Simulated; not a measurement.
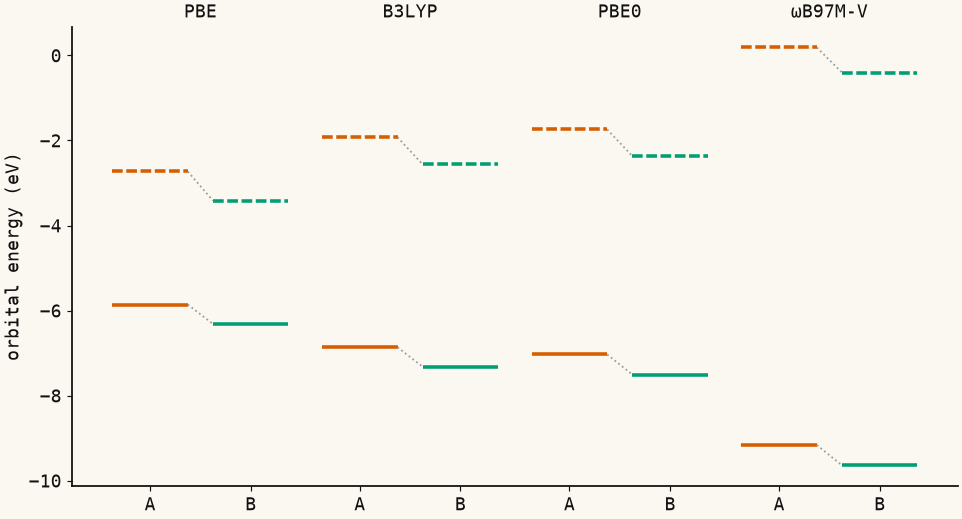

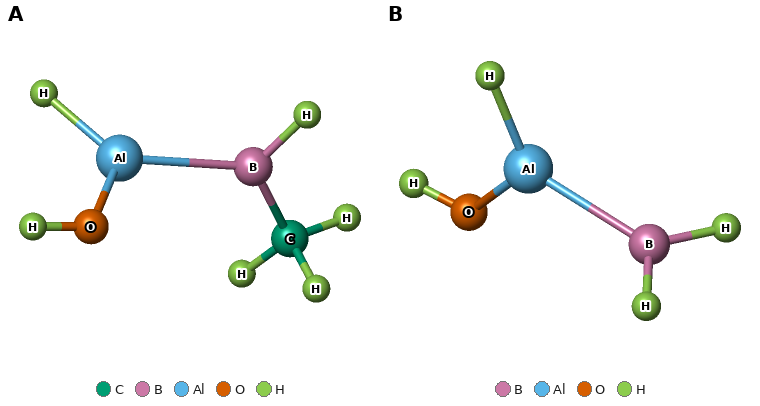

One change: A, CH₆AlBO (SMILES C[BH][AlH][OH]), becomes B, AlBH₄O (SMILES [BH2][AlH][OH]). CH₃ on B is replaced by H. HOMO (solid) and LUMO (dashed) computed in def2-TZVPP at PBE0-D4/def2-TZVP geometries, both minima by their frequencies, gas phase. Empty levels above zero depend strongly on the basis.

What does the change do to HOMO and LUMO?

Answer. PBE: the HOMO falls by 0.46 eV, the LUMO falls by 0.69 eV, and the separation goes from 3.13 to 2.90 eV. B3LYP: the HOMO falls by 0.46 eV, the LUMO falls by 0.64 eV, and the separation goes from 4.94 to 4.76 eV. PBE0: the HOMO falls by 0.47 eV, the LUMO falls by 0.63 eV, and the separation goes from 5.29 to 5.14 eV. ωB97M-V: the HOMO falls by 0.48 eV, the LUMO falls by 0.59 eV, and the separation goes from 9.35 to 9.24 eV.

Do the functionals agree on the effect?

Answer. They agree on the direction for both levels; the HOMO shift lies between −0.48 and −0.46 eV and the LUMO shift between −0.69 and −0.59 eV, while the separations themselves differ by up to 6.3 eV between functionals.

Note: one conformer of each flexible molecule.
